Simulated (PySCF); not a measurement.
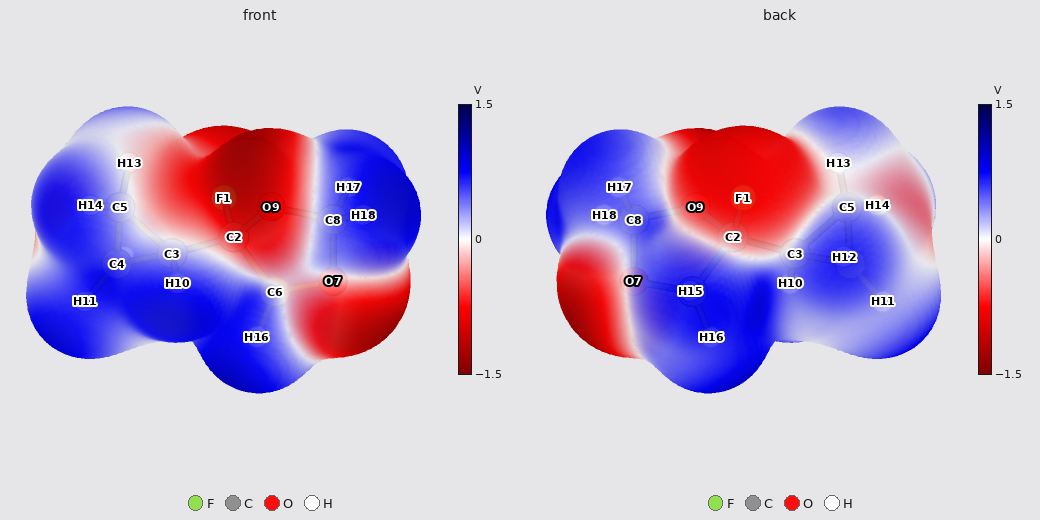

Figure. C₆H₉FO₂. The electrostatic potential painted on the density surface at 0.002 e/bohr³, seen from the front and from behind; red is negative and blue positive.

Geometry: PBE0-D3(BJ)/def2-SVP.

Method: PBE0/pcSseg-1, SCF density, gas phase, non-relativistic in PySCF 2.14.0.

Input file:

```
{"job": {"kind": "nmr", "xc": "PBE0", "basis": "pcSseg-1"}, "charge": 0, "multiplicity": 1}
F     -0.066973    -0.267626    -1.541954
C      0.285542     0.093248    -0.248328
C     -0.928563     0.005723     0.625930
C     -1.926792    -1.091991     0.405560
C     -2.278912     0.324807     0.067102
C      1.495063    -0.769479     0.164760
O      2.578969     0.125144     0.187185
C      2.166171     1.257928    -0.507680
O      0.788527     1.377365    -0.260285
H     -0.718458     0.310543     1.655072
H     -2.381440    -1.554574     1.284826
H     -1.744154    -1.771692    -0.430318
H     -2.329408     0.592624    -0.990230
H     -2.978292     0.860574     0.713002
H      1.632489    -1.574761    -0.577342
H      1.368015    -1.212579     1.163219
H      2.348366     1.156167    -1.597892
H      2.681273     2.146994    -0.117044
```

Command:

```sh
OMP_NUM_THREADS=1 python probes_run.py task.json out
```

### Which sites attract a positive test charge, and which a negative one?

A positive charge is drawn to the negative regions and a negative charge to the positive ones. The most negative region (about −1.3 V) lies over O7 and O9, the most positive (about +1.0 V) over H10, H16 and H18.

### What dipole moment does the calculation give?

Its dipole moment is 1.12 D.

Run time: the PBE0/pcSseg-1 NMR shielding run behind this (18 atoms in its input) took 71 s of wall time on one thread of Arm Neoverse N1, with a peak memory of 0.9 GiB. The host was shared with other jobs.
